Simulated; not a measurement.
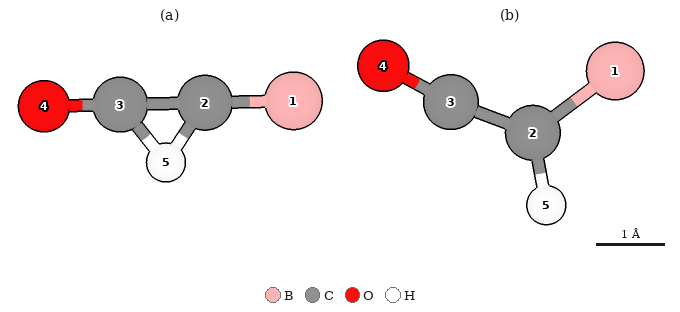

The structure of C₂HBO before (left) and after (right) a relaxation, at one scale.

A ball-and-stick model, seen at a tilt.



The calculation used RKS PBE-D4/def2-SVP. (force threshold 0.03 eV/Å; at most 250 steps)

Question: What changed between the two?

Answer: The energy falls by 314.4 kJ/mol in 10 geometry steps. Largest force component: 8.1 eV/Å at the start, 0.026 eV/Å at the end. The atom that moves furthest after the best rigid fit is H5 (0.89 Å). By element the largest moves are H 0.89 Å, O 0.60 Å, B 0.53 Å, C 0.48 Å. Near-neighbour distances that change, for instance: C3–H5 1.119 → 2.134 Å, B1–C2 1.341 → 1.537 Å, C2–C3 1.284 → 1.333 Å, C2–H5 1.060 → 1.104 Å. Bond angles that change, for instance: C3–C2–H5 56.1° → 122.0°, B1–C2–C3 180.0° → 123.0°, B1–C2–H5 123.9° → 115.0°. Cost: 8 s on 2 threads of Intel Xeon Platinum 8223CL @ 3.00GHz (shared host).
